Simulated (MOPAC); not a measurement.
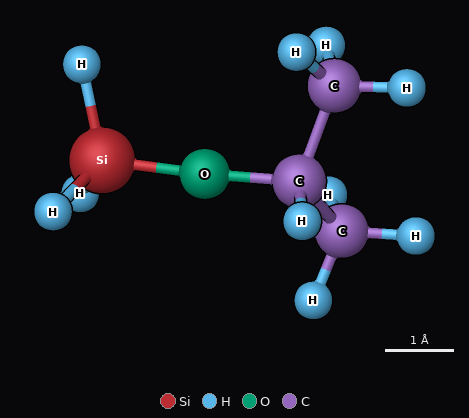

Fig. 1: The input geometry (ball-and-stick view, seen at a tilt).

Single-point calculation of C3H10OSi (charge +1)

C3H10OSi (SiH3(OiPr)), charge +1, multiplicity 2, computed with PM6-D3H4, unrestricted, dispersion D3H4, COSMO solvent dmso (MOPAC 23.2.5).

The geometry was optimised with PM6-D3H4.

### Input (mol.mop)
```
PM6-D3H4 EPS=46.8 DISP CHARGE=1 1SCF DOUBLET AUX(PRECISION=6) T=10M THREADS=1
job C3H10OSi

Si     0.950094 1     0.893365 1     1.940666 1
H      0.498605 1    -0.046694 1     2.966513 1
H      2.395239 1     0.779572 1     1.751331 1
H      0.585629 1     2.266234 1     2.295470 1
O      0.221420 1     0.546973 1     0.602460 1
C     -0.489274 1     0.177493 1    -0.584716 1
C     -1.326143 1    -1.048639 1    -0.235698 1
C      0.543040 1    -0.058599 1    -1.679552 1
H     -1.132007 1     1.069734 1    -0.797303 1
H     -0.670666 1    -1.904913 1     0.044840 1
H     -1.948068 1    -1.341902 1    -1.110625 1
H     -1.998770 1    -0.818749 1     0.623494 1
H      1.103176 1     0.883543 1    -1.887840 1
H      1.270138 1    -0.843278 1    -1.373333 1
H      0.033592 1    -0.387111 1    -2.615703 1
```

Machine: 1 thread of Arm Neoverse N1, 98 GiB of memory available, shared host.

Launch command:
```bash
mopac mol.mop
```

### The program's output
```
MOPAC v23.2.5
PM6-D3H4 CALCULATION RESULTS

 *  PM6-D3H4   - CORRECT DISPERSION AND HYDROGEN BOND TERMS USING THE D3H4 METHOD
 *  DOUBLET    - SPIN STATE DEFINED AS A DOUBLET
 *
 *
 *
 *                 CHARGE ON SYSTEM = +1
 *
 *
 *
 *  EPS=46.8   - USE COSMO IMPLICIT SOLVATION MODEL
 *  1SCF       - DO 1 SCF AND THEN STOP
 *  THREADS=1  - MULTI-THREADING NOT USED
 *  AUX        - OUTPUT AUXILIARY INFORMATION
 *  DISP       - PRINT DISPERSION AND HYDROGEN BOND ENERGIES
PM6-D3H4 EPS=46.8 DISP CHARGE=1 1SCF DOUBLET AUX(PRECISION=6) T=10M THREADS=1
 job C3H10OSi

   ATOM   CHEMICAL          X               Y               Z
  NUMBER   SYMBOL      (ANGSTROMS)     (ANGSTROMS)     (ANGSTROMS)

     1      Si          0.95009400  *   0.89336500  *   1.94066600  *
     2       H          0.49860500  *  -0.04669400  *   2.96651300  *
     3       H          2.39523900  *   0.77957200  *   1.75133100  *
     4       H          0.58562900  *   2.26623400  *   2.29547000  *
     5       O          0.22142000  *   0.54697300  *   0.60246000  *
     6       C         -0.48927400  *   0.17749300  *  -0.58471600  *
     7       C         -1.32614300  *  -1.04863900  *  -0.23569800  *
     8       C          0.54304000  *  -0.05859900  *  -1.67955200  *
     9       H         -1.13200700  *   1.06973400  *  -0.79730300  *
    10       H         -0.67066600  *  -1.90491300  *   0.04484000  *
    11       H         -1.94806800  *  -1.34190200  *  -1.11062500  *
    12       H         -1.99877000  *  -0.81874900  *   0.62349400  *
    13       H          1.10317600  *   0.88354300  *  -1.88784000  *
    14       H          1.27013800  *  -0.84327800  *  -1.37333300  *
    15       H          0.03359200  *  -0.38711100  *  -2.61570300  *

          CARTESIAN COORDINATES

    NO.       ATOM           X           Y           Z

     1        Si          0.9501      0.8934      1.9407
     2         H          0.4986     -0.0467      2.9665
     3         H          2.3952      0.7796      1.7513
     4         H          0.5856      2.2662      2.2955
     5         O          0.2214      0.5470      0.6025
     6         C         -0.4893      0.1775     -0.5847
     7         C         -1.3261     -1.0486     -0.2357
     8         C          0.5430     -0.0586     -1.6796
     9         H         -1.1320      1.0697     -0.7973
    10         H         -0.6707     -1.9049      0.0448
    11         H         -1.9481     -1.3419     -1.1106
    12         H         -1.9988     -0.8187      0.6235
    13         H          1.1032      0.8835     -1.8878
    14         H          1.2701     -0.8433     -1.3733
    15         H          0.0336     -0.3871     -2.6157

           Empirical Formula: C3 H10 O Si  =    15 atoms

      MOLECULAR POINT GROUP   :   C1

 DOUBLET STATE CALCULATION

          UHF CALCULATION, NO. OF ALPHA ELECTRONS =   16
                           NO. OF BETA  ELECTRONS =   15

 -------------------------------------------------------------------------------
 PM6-D3H4 EPS=46.8 DISP CHARGE=1 1SCF DOUBLET AUX(PRECISION=6) T=10M THREADS=1
 job C3H10OSi

     1SCF WAS SPECIFIED, SO BFGS WAS NOT USED
     SCF FIELD WAS ACHIEVED

                              PM6-D3H4 CALCULATION

          FINAL HEAT OF FORMATION =        103.45653 KCAL/MOL =     432.86211 KJ/MOL

          TOTAL ENERGY            =     -19869.74522 KCAL/MOL = ELECTRONIC ENERGY + CORE-CORE REPULSION + SOLVATION ENERGY
          ENERGY OF ATOMS         =      19964.38805 KCAL/MOL
                              SUM =         94.64282 KCAL/MOL
          DISPERSION ENERGY       =         -1.43815 KCAL/MOL
          H - H CORRECTION ENERGY =         10.25185 KCAL/MOL
                              SUM =        103.45653 KCAL/MOL = FINAL HEAT OF FORMATION

          VAN DER WAALS AREA      =        145.47 SQUARE ANGSTROMS

          TOTAL ENERGY            =       -861.63370 EV
          ELECTRONIC ENERGY       =      -1081.45581 EV
          CORE-CORE REPULSION     =        219.82211 EV

          DIELECTRIC ENERGY       =         -2.48527 EV
          COSMO AREA              =        145.47 SQUARE ANGSTROMS
          COSMO VOLUME            =        140.84 CUBIC ANGSTROMS

          IONIZATION POTENTIAL    =         10.832244 EV
          ALPHA SOMO LUMO (EV)    =        -11.414 -0.250
          BETA  SOMO LUMO (EV)    =        -10.832 -4.869
          NO. OF ALPHA ELECTRONS  =         16
          NO. OF BETA  ELECTRONS  =         15
          MOLECULAR WEIGHT        =         90.1969         POINT GROUP:  C1

          MOLECULAR DIMENSIONS (Angstroms)

            Atom       Atom       Distance
            H    11    H     3     5.61745
            H    13    H     2     4.69665
            H     4    H    14     3.40862

          SCF CALCULATIONS        =          2

          WALL-CLOCK TIME         =      0.051 SECONDS
          COMPUTATION TIME        =      0.052 SECONDS

   ATOM   CHEMICAL          X               Y               Z
  NUMBER   SYMBOL      (ANGSTROMS)     (ANGSTROMS)     (ANGSTROMS)

     1      Si          0.95009400  *   0.89336500  *   1.94066600  *
     2       H          0.49860500  *  -0.04669400  *   2.96651300  *
     3       H          2.39523900  *   0.77957200  *   1.75133100  *
     4       H          0.58562900  *   2.26623400  *   2.29547000  *
     5       O          0.22142000  *   0.54697300  *   0.60246000  *
     6       C         -0.48927400  *   0.17749300  *  -0.58471600  *
     7       C         -1.32614300  *  -1.04863900  *  -0.23569800  *
     8       C          0.54304000  *  -0.05859900  *  -1.67955200  *
     9       H         -1.13200700  *   1.06973400  *  -0.79730300  *
    10       H         -0.67066600  *  -1.90491300  *   0.04484000  *
    11       H         -1.94806800  *  -1.34190200  *  -1.11062500  *
    12       H         -1.99877000  *  -0.81874900  *   0.62349400  *
    13       H          1.10317600  *   0.88354300  *  -1.88784000  *
    14       H          1.27013800  *  -0.84327800  *  -1.37333300  *
    15       H          0.03359200  *  -0.38711100  *  -2.61570300  *

                             CARTESIAN COORDINATES

   1   Si        0.950094000     0.893365000     1.940666000
   2    H        0.498605000    -0.046694000     2.966513000
   3    H        2.395239000     0.779572000     1.751331000
   4    H        0.585629000     2.266234000     2.295470000
   5    O        0.221420000     0.546973000     0.602460000
   6    C       -0.489274000     0.177493000    -0.584716000
   7    C       -1.326143000    -1.048639000    -0.235698000
   8    C        0.543040000    -0.058599000    -1.679552000
   9    H       -1.132007000     1.069734000    -0.797303000
  10    H       -0.670666000    -1.904913000     0.044840000
  11    H       -1.948068000    -1.341902000    -1.110625000
  12    H       -1.998770000    -0.818749000     0.623494000
  13    H        1.103176000     0.883543000    -1.887840000
  14    H        1.270138000    -0.843278000    -1.373333000
  15    H        0.033592000    -0.387111000    -2.615703000

           Empirical Formula: C3 H10 O Si  =    15 atoms

      MOLECULAR POINT GROUP   :   C1

          ALPHA EIGENVALUES
 -30.61730 -27.72999 -24.25397 -22.20902 -18.89893 -16.92625 -16.17867 -15.87380
 -14.29754 -13.56410 -13.39369 -13.11667 -12.83830 -12.26609 -11.68291 -11.41401
  -0.24965   0.28505   0.68808   1.22222   2.00306   2.17183   2.79322   3.79020
   3.86617   3.94311   4.60285   5.09935   5.61018   5.66694   5.73590   5.75340
   5.81650   6.52112   6.65297

           BETA EIGENVALUES
 -30.36786 -27.63032 -24.25172 -22.06351 -18.41265 -16.50114 -15.78495 -15.43100
 -13.89929 -13.54515 -13.27082 -13.08199 -12.15156 -11.68933 -10.83224  -4.86919
  -0.22125   0.33674   0.72325   1.60442   2.04077   2.21237   3.60619   3.82095
   3.87394   4.50492   4.80966   5.11715   5.62939   5.66685   5.74053   5.78106
   5.82668   6.52145   6.65287

              NET ATOMIC CHARGES AND DIPOLE CONTRIBUTIONS

  ATOM NO.   TYPE          CHARGE      No. of ELECS.   s-Pop       p-Pop       d-Pop
    1         Si           0.778348        3.2217     1.11691     1.27447     0.83027
    2          H           0.012173        0.9878     0.98783
    3          H           0.009847        0.9902     0.99015
    4          H           0.256281        0.7437     0.74372
    5          O          -0.489757        6.4898     1.63062     4.85914
    6          C           0.321295        3.6787     1.10149     2.57721
    7          C          -0.568109        4.5681     1.10623     3.46188
    8          C          -0.566839        4.5668     1.10562     3.46122
    9          H           0.134108        0.8659     0.86589
   10          H           0.187343        0.8127     0.81266
   11          H           0.184732        0.8153     0.81527
   12          H           0.184005        0.8160     0.81600
   13          H           0.183478        0.8165     0.81652
   14          H           0.187741        0.8123     0.81226
   15          H           0.185355        0.8146     0.81464
 DIPOLE           X         Y         Z       TOTAL
 POINT-CHG.     1.796     3.717     5.284     6.705
 HYBRID        -0.116     0.573     0.103     0.593
 SUM            1.680     4.290     5.387     7.088

          ATOMIC ORBITAL ELECTRON POPULATIONS

     Atom    s        px        py        pz      x^2-y^2     xz        z^2       yz        xy
    1 Si   1.11691   0.52531   0.37848   0.37068   0.20328   0.14090   0.22457   0.20560   0.05592
    2  H   0.98783
    3  H   0.99015
    4  H   0.74372
    5  O   1.63062   1.67231   1.69244   1.49439
    6  C   1.10149   0.87739   0.98297   0.71685
    7  C   1.10623   1.15544   1.11418   1.19226
    8  C   1.10562   1.13910   1.20496   1.11715
    9  H   0.86589
   10  H   0.81266
   11  H   0.81527
   12  H   0.81600
   13  H   0.81652
   14  H   0.81226
   15  H   0.81464

                    (SZ)    =    0.500000
                    (S**2)  =    0.760001

          ATOMIC ORBITAL SPIN POPULATIONS

    Atom   Total    s     px     py     pz   x^2-y^2  xz     z^2    yz     xy
         Atomic
    1 Si  0.1849 -0.054  0.004  0.124 -0.012  0.068 -0.005 -0.001  0.055  0.007
    2  H  0.0968  0.097
    3  H  0.1037  0.104
    4  H  0.5338  0.534
    5  O  0.0860  0.005  0.014  0.063  0.005
    6  C -0.0121 -0.001 -0.004  0.000 -0.007
    7  C  0.0027  0.000  0.000  0.002  0.000
    8  C  0.0019  0.000  0.001  0.000  0.001
    9  H  0.0036  0.004
   10  H -0.0001 -0.000
   11  H -0.0004 -0.000
   12  H -0.0001 -0.000
   13  H -0.0001 -0.000
   14  H -0.0002 -0.000
   15  H -0.0004 -0.000

 *                    *
 * JOB ENDED NORMALLY *
 *                    *

 TOTAL JOB TIME:             0.06 SECONDS

 == MOPAC DONE ==
```

### Results in brief

| quantity | value |
| --- | --- |
| outcome | converged |
| total energy | −31.664454 hartree |
| dispersion energy | −0.002292 hartree |
| heat of formation | 103.46 kcal/mol |
| basis functions | 35 |
| ⟨S²⟩ | 0.760 |
| peak memory | 0.12 GiB |

MOPAC's energies along a path are heats of formation.
